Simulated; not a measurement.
```sh
dft run in.yaml --threads 2 --pin off --events-out ev --progress --plain --max-ram 4352MiB
```

```yaml
crystal:
  periodic: [false, false, false]
  atoms:
    - {symbol: C, position_ang: [-1.251923, 0.752437, -0.686578]}
    - {symbol: O, position_ang: [0.111507, 0.246757, -0.930789]}
    - {symbol: Si, position_ang: [1.361304, -1.065862, 2.098347]}
    - {symbol: H, position_ang: [-1.740103, 0.788278, -1.656305]}
    - {symbol: H, position_ang: [-1.196997, 1.731492, -0.215917]}
    - {symbol: H, position_ang: [-1.722697, 0.015768, -0.042515]}
    - {symbol: H, position_ang: [0.625614, 0.808987, -1.532927]}
    - {symbol: H, position_ang: [-0.106175, -1.164111, 1.673018]}
    - {symbol: H, position_ang: [1.633304, -0.143457, 0.845319]}
    - {symbol: H, position_ang: [0.663464, 0.039213, -0.072381]}
basis:
  gaussian: {orbitals: def2-TZVPP}
total_charge: 1
hamiltonian: {xc: pbe0, dispersion: d4}
output: {orbitals: {seedname: orbitals}}
```

What structure does this define?

Formula CH7OSi(+). Judged by distances it falls into 2 fragments: CH5O, SiH2. The point group is C1. Coordination: 1 C tetrahedral; 1 O trigonal pyramidal; 1 Si bent.

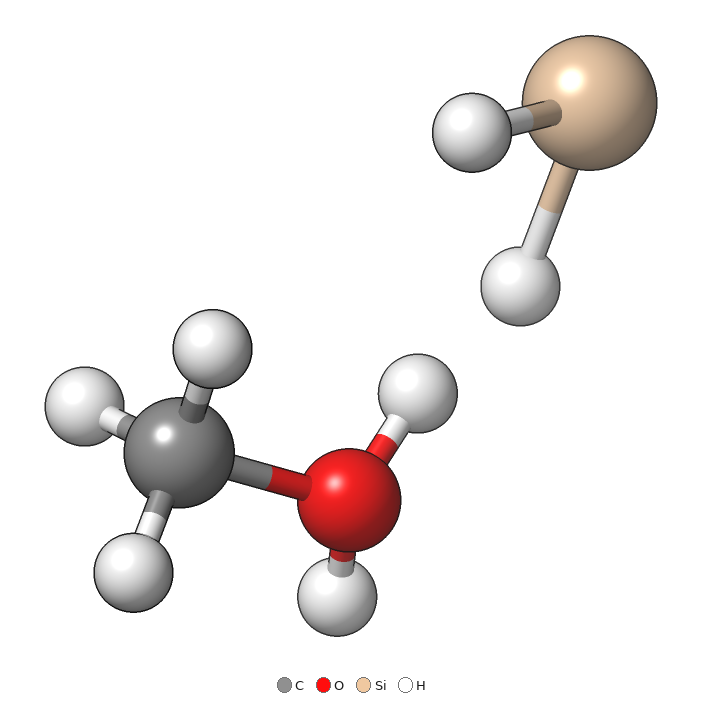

Timing: the PBE0-D4/def2-TZVPP run behind this (10 atoms in its input) needed 3.3 s on 2 threads of Arm Neoverse V1. The host was shared, and the program was a development build.
